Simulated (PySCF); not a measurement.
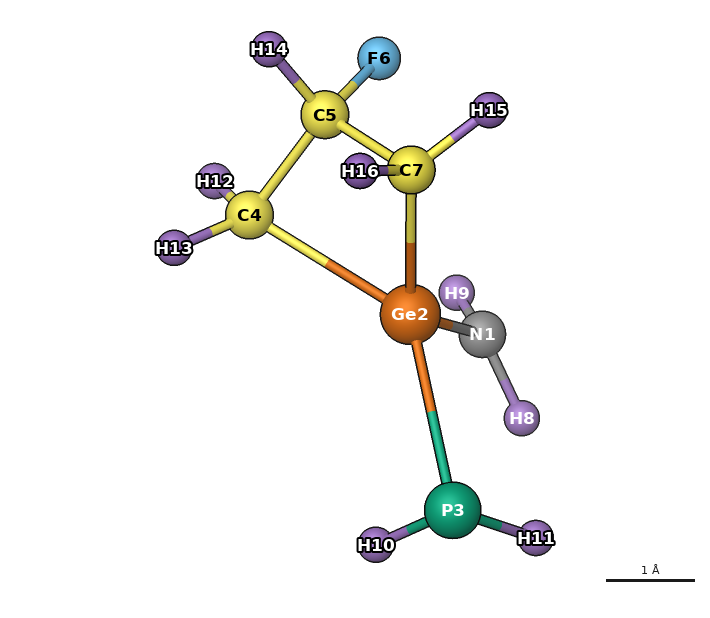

Orthographic view with a scale bar. Geometry: a frame of a GFN2-xTB molecular-dynamics simulation, not a minimum.

Write Cartesian coordinates in Å in the frame of the picture: x to the right, y up, z towards the viewer, origin at the mean of the atomic positions.

```xyz
16
C3H9FGeNP
N    1.15  -0.77  -1.60
Ge   0.33  -0.54   0.08
P    0.81  -2.78   0.93
C   -1.51   0.59  -0.16
C   -0.65   1.74   0.40
F   -0.03   2.39  -0.68
C    0.34   1.11   1.35
H    1.60  -1.73  -1.82
H    0.86  -0.30  -2.43
H   -0.07  -3.18   0.06
H    1.76  -3.10  -0.06
H   -1.91   0.98  -1.06
H   -2.37   0.22   0.38
H   -1.29   2.49   0.95
H    1.23   1.79   1.45
H   -0.25   1.10   2.22
```

Time and hardware: the PBE0/pcSseg-1 NMR shielding run behind this (16 atoms in its input) took 80 s on one thread (processor not recorded).
